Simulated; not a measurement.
Run report: C2H4BCl, molecular dynamics (part 1 of 3)

The run: molecular dynamics of C2H4BCl. Method and program: RKS r2SCAN-D4/6-31G*.

It belongs to a series of runs on one base structure; here: dynamics from the highest image of the converged band. Figures and captions count atoms from 1; the log counts them from 0 in places.

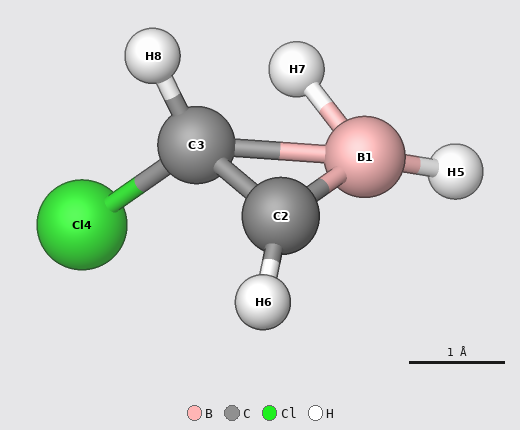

Figure 1. The starting structure (ball-and-stick view, seen at a tilt; atoms are numbered from 1 in the order of the input).

**Input file**
```yaml
crystal:
  periodic: [false, false, false]
  atoms:
    - { symbol: B, position_ang: [-0.321799, 0.9379, -0.492134] }
    - { symbol: C, position_ang: [0.469716, -0.188906, -0.858575] }
    - { symbol: C, position_ang: [0.306486, -0.396437, 0.533675] }
    - { symbol: Cl, position_ang: [-0.662467, -1.831247, 1.150825] }
    - { symbol: H, position_ang: [-1.235372, 1.630114, -0.812585] }
    - { symbol: H, position_ang: [0.627758, -0.925073, -1.631748] }
    - { symbol: H, position_ang: [-0.222318, 0.964639, 0.795653] }
    - { symbol: H, position_ang: [1.037987, -0.190989, 1.314886] }
basis:
  gaussian: { orbitals: "6-31G*" }
hamiltonian:
  xc: r2scan
  dispersion: d4
md:
  timestep: 0.5
  n_steps: 200
  ensemble: nve
  temperature: 300.0
  initial_velocities: maxwell_boltzmann
  seed: 4343
```

Launch command:
```bash
dft run input.yaml --threads 2 --pin off --max-ram 3072MiB --backend cpu --events-out ev --progress --plain --runs-dir out
```

**The program's output**
```
Engine: dft, aarch64-unknown-linux-gnu
Functional definition: r2SCAN
  parameter k0 = 0.174
  parameter k1 = 0.065
  parameter a1 = 4.9479
  exchange = r2scan_x(k0 = k0, k1 = k1, a1 = a1)
  correlation = r2scan_c
874 factors; their error is unknown
mean field evaluation 1: about -15327.2319 eV, gradient 4.3e1 eV
mean field evaluation 2: about -15316.5706 eV, gradient 7.0e1 eV
mean field evaluation 4: about -15331.9629 eV, gradient 4.8e0 eV
mean field evaluation 8: about -15331.9646 eV, gradient 3.5e-1 eV
mean field evaluation 16: about -15331.9649 eV, gradient 7.9e-5 eV
mean field -15331.96486180 eV, -563.4393162923 hartree, gradient 7.9e-5 eV, S^2 0.000000; 0 other end points of the search recorded, 0 dependent functions left out
the calculation of the forces begins
reference -15331.96486834 eV, -563.4393165324 hartree; 19, 19 occupied and 53, 53 virtual orbitals, 874 factors
md step     0: t =     0.00 fs  T =   300.0 K  F+E_penalty+E_count = -15331.99978333 eV  E_kin = 0.232668 eV  conserved = -15331.76711533 eV  (28 SCF iters)
these checks for a lower state are left out or cut short: starts, cluster_reference, orbital_swaps, neighbouring_geometries, increment
874 factors; their error is unknown
mean field -15331.95907953 eV, -563.4391037976 hartree, gradient 9.8e-6 eV, S^2 0.000000; 0 other end points of the search recorded, 0 dependent functions left out
the calculation of the forces begins
reference -15331.95908605 eV, -563.4391040373 hartree; 19, 19 occupied and 53, 53 virtual orbitals, 874 factors
md step     1: t =     0.50 fs  T =   292.7 K  F+E_penalty+E_count = -15331.99403508 eV  E_kin = 0.227004 eV  conserved = -15331.76703077 eV  (34 SCF iters)
[... from here on the SCF iterations and repeated set-up lines of each step are left out, up to the last step ...]
md step     2: t =     1.00 fs  T =   272.5 K  F+E_penalty+E_count = -15331.97811773 eV  E_kin = 0.211336 eV  conserved = -15331.76678145 eV  (34 SCF iters)
md step     3: t =     1.50 fs  T =   244.4 K  F+E_penalty+E_count = -15331.95597325 eV  E_kin = 0.189538 eV  conserved = -15331.76643566 eV  (33 SCF iters)
md step     4: t =     2.00 fs  T =   215.2 K  F+E_penalty+E_count = -15331.93302584 eV  E_kin = 0.166923 eV  conserved = -15331.76610247 eV  (34 SCF iters)
md step     5: t =     2.50 fs  T =   191.6 K  F+E_penalty+E_count = -15331.91448506 eV  E_kin = 0.148595 eV  conserved = -15331.76589022 eV  (33 SCF iters)
md step     6: t =     3.00 fs  T =   177.7 K  F+E_penalty+E_count = -15331.90368783 eV  E_kin = 0.137834 eV  conserved = -15331.76585342 eV  (34 SCF iters)
md step     7: t =     3.50 fs  T =   174.4 K  F+E_penalty+E_count = -15331.90125846 eV  E_kin = 0.135291 eV  conserved = -15331.76596747 eV  (34 SCF iters)
md step     8: t =     4.00 fs  T =   179.6 K  F+E_penalty+E_count = -15331.90545404 eV  E_kin = 0.139301 eV  conserved = -15331.76615276 eV  (33 SCF iters)
md step     9: t =     4.50 fs  T =   189.6 K  F+E_penalty+E_count = -15331.91336193 eV  E_kin = 0.147038 eV  conserved = -15331.76632435 eV  (34 SCF iters)
md step    10: t =     5.00 fs  T =   200.9 K  F+E_penalty+E_count = -15331.92220765 eV  E_kin = 0.155775 eV  conserved = -15331.76643227 eV  (34 SCF iters)
md step    11: t =     5.50 fs  T =   211.1 K  F+E_penalty+E_count = -15331.93016648 eV  E_kin = 0.163697 eV  conserved = -15331.76646914 eV  (34 SCF iters)
md step    12: t =     6.00 fs  T =   219.3 K  F+E_penalty+E_count = -15331.93653021 eV  E_kin = 0.170075 eV  conserved = -15331.76645489 eV  (34 SCF iters)
md step    13: t =     6.50 fs  T =   225.7 K  F+E_penalty+E_count = -15331.94143648 eV  E_kin = 0.175019 eV  conserved = -15331.76641716 eV  (34 SCF iters)
md step    14: t =     7.00 fs  T =   230.9 K  F+E_penalty+E_count = -15331.94545469 eV  E_kin = 0.179077 eV  conserved = -15331.76637786 eV  (33 SCF iters)
md step    15: t =     7.50 fs  T =   235.8 K  F+E_penalty+E_count = -15331.94922987 eV  E_kin = 0.182878 eV  conserved = -15331.76635157 eV  (34 SCF iters)
md step    16: t =     8.00 fs  T =   241.0 K  F+E_penalty+E_count = -15331.95324257 eV  E_kin = 0.186897 eV  conserved = -15331.76634553 eV  (51 SCF iters)
md step    17: t =     8.50 fs  T =   246.7 K  F+E_penalty+E_count = -15331.95768601 eV  E_kin = 0.191326 eV  conserved = -15331.76635989 eV  (34 SCF iters)
md step    18: t =     9.00 fs  T =   252.8 K  F+E_penalty+E_count = -15331.96245994 eV  E_kin = 0.196074 eV  conserved = -15331.76638636 eV  (34 SCF iters)
md step    19: t =     9.50 fs  T =   259.0 K  F+E_penalty+E_count = -15331.96730910 eV  E_kin = 0.200904 eV  conserved = -15331.76640499 eV  (32 SCF iters)
md step    20: t =    10.00 fs  T =   265.3 K  F+E_penalty+E_count = -15331.97213423 eV  E_kin = 0.205747 eV  conserved = -15331.76638765 eV  (31 SCF iters)
md step    21: t =    10.50 fs  T =   272.2 K  F+E_penalty+E_count = -15331.97742192 eV  E_kin = 0.211114 eV  conserved = -15331.76630764 eV  (33 SCF iters)
md step    22: t =    11.00 fs  T =   281.7 K  F+E_penalty+E_count = -15331.98462413 eV  E_kin = 0.218464 eV  conserved = -15331.76616051 eV  (33 SCF iters)
md step    23: t =    11.50 fs  T =   296.8 K  F+E_penalty+E_count = -15331.99619399 eV  E_kin = 0.230214 eV  conserved = -15331.76597966 eV  (34 SCF iters)
md step    24: t =    12.00 fs  T =   321.3 K  F+E_penalty+E_count = -15332.01504350 eV  E_kin = 0.249207 eV  conserved = -15331.76583690 eV  (33 SCF iters)
md step    25: t =    12.50 fs  T =   358.0 K  F+E_penalty+E_count = -15332.04344083 eV  E_kin = 0.277625 eV  conserved = -15331.76581625 eV  (33 SCF iters)
md step    26: t =    13.00 fs  T =   407.2 K  F+E_penalty+E_count = -15332.08175185 eV  E_kin = 0.315784 eV  conserved = -15331.76596777 eV  (32 SCF iters)
md step    27: t =    13.50 fs  T =   466.0 K  F+E_penalty+E_count = -15332.12771152 eV  E_kin = 0.361442 eV  conserved = -15331.76626920 eV  (33 SCF iters)
md step    28: t =    14.00 fs  T =   528.9 K  F+E_penalty+E_count = -15332.17678645 eV  E_kin = 0.410160 eV  conserved = -15331.76662597 eV  (32 SCF iters)
md step    29: t =    14.50 fs  T =   588.9 K  F+E_penalty+E_count = -15332.22361582 eV  E_kin = 0.456699 eV  conserved = -15331.76691649 eV  (31 SCF iters)
md step    30: t =    15.00 fs  T =   640.6 K  F+E_penalty+E_count = -15332.26386033 eV  E_kin = 0.496808 eV  conserved = -15331.76705271 eV  (32 SCF iters)
md step    31: t =    15.50 fs  T =   681.5 K  F+E_penalty+E_count = -15332.29556733 eV  E_kin = 0.528555 eV  conserved = -15331.76701280 eV  (32 SCF iters)
md step    32: t =    16.00 fs  T =   712.7 K  F+E_penalty+E_count = -15332.31953962 eV  E_kin = 0.552704 eV  conserved = -15331.76683556 eV  (32 SCF iters)
md step    33: t =    16.50 fs  T =   737.7 K  F+E_penalty+E_count = -15332.33876179 eV  E_kin = 0.572169 eV  conserved = -15331.76659290 eV  (32 SCF iters)
md step    34: t =    17.00 fs  T =   761.9 K  F+E_penalty+E_count = -15332.35728939 eV  E_kin = 0.590930 eV  conserved = -15331.76635925 eV  (32 SCF iters)
md step    35: t =    17.50 fs  T =   790.2 K  F+E_penalty+E_count = -15332.37907199 eV  E_kin = 0.612881 eV  conserved = -15331.76619085 eV  (31 SCF iters)
md step    36: t =    18.00 fs  T =   826.4 K  F+E_penalty+E_count = -15332.40702766 eV  E_kin = 0.640906 eV  conserved = -15331.76612138 eV  (31 SCF iters, 3 dispersion substeps)
md step    37: t =    18.50 fs  T =   872.0 K  F+E_penalty+E_count = -15332.44247351 eV  E_kin = 0.676311 eV  conserved = -15331.76616234 eV  (32 SCF iters, 3 dispersion substeps)
md step    38: t =    19.00 fs  T =   926.6 K  F+E_penalty+E_count = -15332.48490936 eV  E_kin = 0.718602 eV  conserved = -15331.76630777 eV  (31 SCF iters, 3 dispersion substeps)
md step    39: t =    19.50 fs  T =   987.1 K  F+E_penalty+E_count = -15332.53210423 eV  E_kin = 0.765568 eV  conserved = -15331.76653607 eV  (31 SCF iters, 3 dispersion substeps)
md step    40: t =    20.00 fs  T =  1049.1 K  F+E_penalty+E_count = -15332.58044350 eV  E_kin = 0.813631 eV  conserved = -15331.76681256 eV  (32 SCF iters, 3 dispersion substeps)
md step    41: t =    20.50 fs  T =  1106.8 K  F+E_penalty+E_count = -15332.62549810 eV  E_kin = 0.858407 eV  conserved = -15331.76709101 eV  (31 SCF iters, 3 dispersion substeps)
md step    42: t =    21.00 fs  T =  1154.6 K  F+E_penalty+E_count = -15332.66277707 eV  E_kin = 0.895458 eV  conserved = -15331.76731956 eV  (32 SCF iters, 3 dispersion substeps)
md step    43: t =    21.50 fs  T =  1187.7 K  F+E_penalty+E_count = -15332.68855269 eV  E_kin = 0.921098 eV  conserved = -15331.76745504 eV  (31 SCF iters, 3 dispersion substeps)
md step    44: t =    22.00 fs  T =  1203.1 K  F+E_penalty+E_count = -15332.70054470 eV  E_kin = 0.933067 eV  conserved = -15331.76747756 eV  (31 SCF iters, 3 dispersion substeps)
md step    45: t =    22.50 fs  T =  1200.2 K  F+E_penalty+E_count = -15332.69823709 eV  E_kin = 0.930837 eV  conserved = -15331.76739974 eV  (32 SCF iters, 3 dispersion substeps)
md step    46: t =    23.00 fs  T =  1180.3 K  F+E_penalty+E_count = -15332.68268978 eV  E_kin = 0.915427 eV  conserved = -15331.76726228 eV  (30 SCF iters, 3 dispersion substeps)
md step    47: t =    23.50 fs  T =  1146.1 K  F+E_penalty+E_count = -15332.65594487 eV  E_kin = 0.888837 eV  conserved = -15331.76710809 eV  (32 SCF iters, 3 dispersion substeps)
md step    48: t =    24.00 fs  T =  1100.4 K  F+E_penalty+E_count = -15332.62037608 eV  E_kin = 0.853409 eV  conserved = -15331.76696688 eV  (50 SCF iters, 3 dispersion substeps)
md step    49: t =    24.50 fs  T =  1046.2 K  F+E_penalty+E_count = -15332.57822519 eV  E_kin = 0.811371 eV  conserved = -15331.76685436 eV  (32 SCF iters, 3 dispersion substeps)
md step    50: t =    25.00 fs  T =   985.8 K  F+E_penalty+E_count = -15332.53135096 eV  E_kin = 0.764572 eV  conserved = -15331.76677854 eV  (32 SCF iters, 3 dispersion substeps)
md step    51: t =    25.50 fs  T =   921.1 K  F+E_penalty+E_count = -15332.48109844 eV  E_kin = 0.714357 eV  conserved = -15331.76674101 eV  (31 SCF iters, 3 dispersion substeps)
md step    52: t =    26.00 fs  T =   853.0 K  F+E_penalty+E_count = -15332.42828518 eV  E_kin = 0.661559 eV  conserved = -15331.76672588 eV  (32 SCF iters, 3 dispersion substeps)
md step    53: t =    26.50 fs  T =   782.3 K  F+E_penalty+E_count = -15332.37342575 eV  E_kin = 0.606725 eV  conserved = -15331.76670113 eV  (32 SCF iters, 3 dispersion substeps)
md step    54: t =    27.00 fs  T =   709.9 K  F+E_penalty+E_count = -15332.31717369 eV  E_kin = 0.550537 eV  conserved = -15331.76663625 eV  (33 SCF iters, 3 dispersion substeps)
md step    55: t =    27.50 fs  T =   637.3 K  F+E_penalty+E_count = -15332.26075119 eV  E_kin = 0.494232 eV  conserved = -15331.76651948 eV  (33 SCF iters, 3 dispersion substeps)
md step    56: t =    28.00 fs  T =   567.0 K  F+E_penalty+E_count = -15332.20610850 eV  E_kin = 0.439744 eV  conserved = -15331.76636457 eV  (32 SCF iters, 3 dispersion substeps)
md step    57: t =    28.50 fs  T =   502.2 K  F+E_penalty+E_count = -15332.15571320 eV  E_kin = 0.389509 eV  conserved = -15331.76620415 eV  (33 SCF iters, 3 dispersion substeps)
md step    58: t =    29.00 fs  T =   446.1 K  F+E_penalty+E_count = -15332.11207249 eV  E_kin = 0.345999 eV  conserved = -15331.76607312 eV  (32 SCF iters, 3 dispersion substeps)
md step    59: t =    29.50 fs  T =   401.3 K  F+E_penalty+E_count = -15332.07721619 eV  E_kin = 0.311220 eV  conserved = -15331.76599580 eV  (32 SCF iters, 3 dispersion substeps)
md step    60: t =    30.00 fs  T =   369.2 K  F+E_penalty+E_count = -15332.05233900 eV  E_kin = 0.286360 eV  conserved = -15331.76597907 eV  (32 SCF iters, 3 dispersion substeps)
md step    61: t =    30.50 fs  T =   350.3 K  F+E_penalty+E_count = -15332.03771265 eV  E_kin = 0.271703 eV  conserved = -15331.76600988 eV  (32 SCF iters, 3 dispersion substeps)
md step    62: t =    31.00 fs  T =   344.1 K  F+E_penalty+E_count = -15332.03289845 eV  E_kin = 0.266839 eV  conserved = -15331.76605966 eV  (33 SCF iters, 3 dispersion substeps)
md step    63: t =    31.50 fs  T =   349.6 K  F+E_penalty+E_count = -15332.03719518 eV  E_kin = 0.271101 eV  conserved = -15331.76609378 eV  (32 SCF iters, 3 dispersion substeps)
md step    64: t =    32.00 fs  T =   366.3 K  F+E_penalty+E_count = -15332.05016086 eV  E_kin = 0.284072 eV  conserved = -15331.76608888 eV  (32 SCF iters, 3 dispersion substeps)
md step    65: t =    32.50 fs  T =   394.4 K  F+E_penalty+E_count = -15332.07194614 eV  E_kin = 0.305895 eV  conserved = -15331.76605161 eV  (33 SCF iters, 3 dispersion substeps)
md step    66: t =    33.00 fs  T =   434.7 K  F+E_penalty+E_count = -15332.10316626 eV  E_kin = 0.337141 eV  conserved = -15331.76602541 eV  (33 SCF iters, 3 dispersion substeps)
md step    67: t =    33.50 fs  T =   487.6 K  F+E_penalty+E_count = -15332.14422237 eV  E_kin = 0.378148 eV  conserved = -15331.76607443 eV  (32 SCF iters, 3 dispersion substeps)
md step    68: t =    34.00 fs  T =   552.0 K  F+E_penalty+E_count = -15332.19434792 eV  E_kin = 0.428107 eV  conserved = -15331.76624099 eV  (33 SCF iters, 3 dispersion substeps)
md step    69: t =    34.50 fs  T =   624.7 K  F+E_penalty+E_count = -15332.25100925 eV  E_kin = 0.484505 eV  conserved = -15331.76650425 eV  (32 SCF iters, 3 dispersion substeps)
md step    70: t =    35.00 fs  T =   700.8 K  F+E_penalty+E_count = -15332.31025363 eV  E_kin = 0.543478 eV  conserved = -15331.76677566 eV  (32 SCF iters, 3 dispersion substeps)
md step    71: t =    35.50 fs  T =   775.0 K  F+E_penalty+E_count = -15332.36803113 eV  E_kin = 0.601081 eV  conserved = -15331.76695019 eV  (32 SCF iters, 3 dispersion substeps)
md step    72: t =    36.00 fs  T =   844.3 K  F+E_penalty+E_count = -15332.42175354 eV  E_kin = 0.654781 eV  conserved = -15331.76697260 eV  (33 SCF iters, 3 dispersion substeps)
md step    73: t =    36.50 fs  T =   908.0 K  F+E_penalty+E_count = -15332.47110278 eV  E_kin = 0.704225 eV  conserved = -15331.76687730 eV  (32 SCF iters, 3 dispersion substeps)
md step    74: t =    37.00 fs  T =   968.0 K  F+E_penalty+E_count = -15332.51752678 eV  E_kin = 0.750760 eV  conserved = -15331.76676668 eV  (32 SCF iters, 3 dispersion substeps)
md step    75: t =    37.50 fs  T =  1026.3 K  F+E_penalty+E_count = -15332.56273494 eV  E_kin = 0.795992 eV  conserved = -15331.76674325 eV  (33 SCF iters, 3 dispersion substeps)
md step    76: t =    38.00 fs  T =  1083.5 K  F+E_penalty+E_count = -15332.60718359 eV  E_kin = 0.840339 eV  conserved = -15331.76684479 eV  (33 SCF iters, 3 dispersion substeps)
md step    77: t =    38.50 fs  T =  1137.8 K  F+E_penalty+E_count = -15332.64948879 eV  E_kin = 0.882458 eV  conserved = -15331.76703047 eV  (33 SCF iters, 3 dispersion substeps)
md step    78: t =    39.00 fs  T =  1185.9 K  F+E_penalty+E_count = -15332.68698437 eV  E_kin = 0.919765 eV  conserved = -15331.76721967 eV  (32 SCF iters, 3 dispersion substeps)
md step    79: t =    39.50 fs  T =  1224.3 K  F+E_penalty+E_count = -15332.71688847 eV  E_kin = 0.949544 eV  conserved = -15331.76734442 eV  (48 SCF iters, 3 dispersion substeps)
md step    80: t =    40.00 fs  T =  1250.6 K  F+E_penalty+E_count = -15332.73731149 eV  E_kin = 0.969930 eV  conserved = -15331.76738100 eV  (33 SCF iters, 3 dispersion substeps)
md step    81: t =    40.50 fs  T =  1264.0 K  F+E_penalty+E_count = -15332.74765269 eV  E_kin = 0.980311 eV  conserved = -15331.76734161 eV  (33 SCF iters, 3 dispersion substeps)
md step    82: t =    41.00 fs  T =  1265.2 K  F+E_penalty+E_count = -15332.74846008 eV  E_kin = 0.981208 eV  conserved = -15331.76725197 eV  (32 SCF iters, 3 dispersion substeps)
md step    83: t =    41.50 fs  T =  1255.8 K  F+E_penalty+E_count = -15332.74108813 eV  E_kin = 0.973962 eV  conserved = -15331.76712634 eV  (31 SCF iters, 3 dispersion substeps)
md step    84: t =    42.00 fs  T =  1238.5 K  F+E_penalty+E_count = -15332.72750332 eV  E_kin = 0.960543 eV  conserved = -15331.76696014 eV  (31 SCF iters, 3 dispersion substeps)
md step    85: t =    42.50 fs  T =  1216.7 K  F+E_penalty+E_count = -15332.71034459 eV  E_kin = 0.943602 eV  conserved = -15331.76674238 eV  (31 SCF iters, 3 dispersion substeps)
md step    86: t =    43.00 fs  T =  1194.7 K  F+E_penalty+E_count = -15332.69303954 eV  E_kin = 0.926556 eV  conserved = -15331.76648390 eV  (32 SCF iters, 3 dispersion substeps)
md step    87: t =    43.50 fs  T =  1177.7 K  F+E_penalty+E_count = -15332.67958888 eV  E_kin = 0.913352 eV  conserved = -15331.76623703 eV  (32 SCF iters, 3 dispersion substeps)
md step    88: t =    44.00 fs  T =  1170.3 K  F+E_penalty+E_count = -15332.67372208 eV  E_kin = 0.907631 eV  conserved = -15331.76609106 eV  (32 SCF iters, 3 dispersion substeps)
md step    89: t =    44.50 fs  T =  1175.2 K  F+E_penalty+E_count = -15332.67753474 eV  E_kin = 0.911407 eV  conserved = -15331.76612746 eV  (32 SCF iters, 3 dispersion substeps)
md step    90: t =    45.00 fs  T =  1191.3 K  F+E_penalty+E_count = -15332.69028374 eV  E_kin = 0.923923 eV  conserved = -15331.76636032 eV  (33 SCF iters, 3 dispersion substeps)
md step    91: t =    45.50 fs  T =  1213.9 K  F+E_penalty+E_count = -15332.70819423 eV  E_kin = 0.941480 eV  conserved = -15331.76671464 eV  (33 SCF iters, 3 dispersion substeps)
md step    92: t =    46.00 fs  T =  1235.9 K  F+E_penalty+E_count = -15332.72560503 eV  E_kin = 0.958546 eV  conserved = -15331.76705926 eV  (33 SCF iters, 3 dispersion substeps)
md step    93: t =    46.50 fs  T =  1250.3 K  F+E_penalty+E_count = -15332.73695958 eV  E_kin = 0.969686 eV  conserved = -15331.76727392 eV  (32 SCF iters, 3 dispersion substeps)
md step    94: t =    47.00 fs  T =  1252.5 K  F+E_penalty+E_count = -15332.73867310 eV  E_kin = 0.971378 eV  conserved = -15331.76729559 eV  (33 SCF iters, 3 dispersion substeps)
md step    95: t =    47.50 fs  T =  1241.7 K  F+E_penalty+E_count = -15332.73014780 eV  E_kin = 0.963018 eV  conserved = -15331.76712945 eV  (33 SCF iters, 3 dispersion substeps)
md step    96: t =    48.00 fs  T =  1220.9 K  F+E_penalty+E_count = -15332.71374935 eV  E_kin = 0.946919 eV  conserved = -15331.76683019 eV  (33 SCF iters, 3 dispersion substeps)
md step    97: t =    48.50 fs  T =  1195.9 K  F+E_penalty+E_count = -15332.69397812 eV  E_kin = 0.927495 eV  conserved = -15331.76648274 eV  (33 SCF iters, 3 dispersion substeps)
md step    98: t =    49.00 fs  T =  1173.3 K  F+E_penalty+E_count = -15332.67616709 eV  E_kin = 0.909989 eV  conserved = -15331.76617833 eV  (32 SCF iters, 3 dispersion substeps)
md step    99: t =    49.50 fs  T =  1159.2 K  F+E_penalty+E_count = -15332.66504921 eV  E_kin = 0.899051 eV  conserved = -15331.76599837 eV  (32 SCF iters, 3 dispersion substeps)
md step   100: t =    50.00 fs  T =  1157.2 K  F+E_penalty+E_count = -15332.66348524 eV  E_kin = 0.897490 eV  conserved = -15331.76599493 eV  (31 SCF iters, 3 dispersion substeps)
md step   101: t =    50.50 fs  T =  1167.5 K  F+E_penalty+E_count = -15332.67165039 eV  E_kin = 0.905478 eV  conserved = -15331.76617210 eV  (32 SCF iters, 3 dispersion substeps)
md step   102: t =    51.00 fs  T =  1186.9 K  F+E_penalty+E_count = -15332.68696435 eV  E_kin = 0.920486 eV  conserved = -15331.76647804 eV  (31 SCF iters, 3 dispersion substeps)
md step   103: t =    51.50 fs  T =  1209.5 K  F+E_penalty+E_count = -15332.70488055 eV  E_kin = 0.938064 eV  conserved = -15331.76681700 eV  (32 SCF iters, 3 dispersion substeps)
md step   104: t =    52.00 fs  T =  1229.1 K  F+E_penalty+E_count = -15332.72035107 eV  E_kin = 0.953273 eV  conserved = -15331.76707806 eV  (33 SCF iters, 3 dispersion substeps)
md step   105: t =    52.50 fs  T =  1240.8 K  F+E_penalty+E_count = -15332.72952295 eV  E_kin = 0.962351 eV  conserved = -15331.76717211 eV  (33 SCF iters, 3 dispersion substeps)
```

Timing: the r2SCAN-D4/6-31G* dynamics run behind this (8 atoms in its input) took 5.7 min of wall time on 2 threads of Arm Neoverse V2, with a peak memory of 0.14 GiB. The host was shared, and the program was a development build.
